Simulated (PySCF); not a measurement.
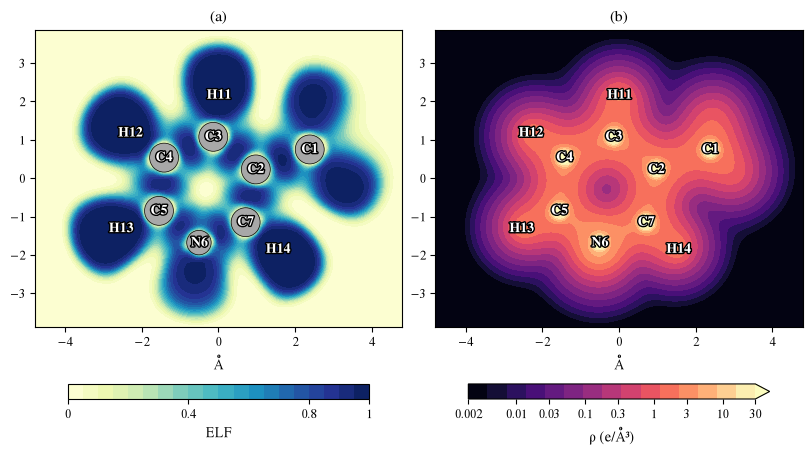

The picture shows: C₆H₇N (SMILES Cc1cccnc1). (a) ELF; (b) total electron density on the plane of atoms N6, C7 and H14. Grey discs cover the atomic cores in the ELF map.

Geometry: PBE0-D3(BJ)/def2-SVP.

These are results of PBE0/pcSseg-1, SCF density, gas phase, non-relativistic (PySCF), not measurements.

Input file:

```
{"job": {"kind": "nmr", "xc": "PBE0", "basis": "pcSseg-1"}, "charge": 0, "multiplicity": 1}
C     -2.047528     0.154777     0.077741
C     -0.559704    -0.019736     0.021596
C      0.324934     1.030836     0.280254
C      1.696855     0.800445     0.241218
C      2.145049    -0.484912    -0.059622
N      1.322028    -1.497858    -0.315323
C      0.015157    -1.263206    -0.274954
H     -2.560023    -0.547558    -0.595468
H     -2.344417     1.176093    -0.201298
H     -2.428479    -0.031039     1.095782
H     -0.062424     2.027916     0.509357
H      2.409926     1.604093     0.437354
H      3.218590    -0.702773    -0.098723
H     -0.638380    -2.116874    -0.496730
```

Run with:

```sh
OMP_NUM_THREADS=1 python probes_run.py task.json out
```

Question: What does the map show?

Answer:
- The plane passes through C, N and H nuclei.
- C–N (1.33 Å): the density is about 2.5 e/Å³ at the midpoint; the ELF peaks at about 0.90 between the atoms (localised, covalent bonding).
- C–C (1.39 Å): ρ at the midpoint is about 2.1 e/Å³; the ELF peaks at about 0.95 between the atoms (localised, covalent bonding).
- C–H (1.09 Å): ρ at the midpoint is about 2 e/Å³; the ELF climbs to about 1 towards the hydrogen, as it does in any bond to H; an ordinary covalent bond to hydrogen.
- C–C (1.50 Å): ρ is about 1.7 e/Å³ halfway; the ELF peaks at about 0.95 between the atoms, as expected for localised, covalent bonding.
- The ELF also peaks beside N6, away from the bonds: lone-pair regions.

The PBE0/pcSseg-1 NMR shielding run behind this (14 atoms in its input) needed 20 s (wall time) on one thread of Arm Neoverse V1, with a peak memory of 0.9 GiB. The host was shared with other jobs, which can slow a run.
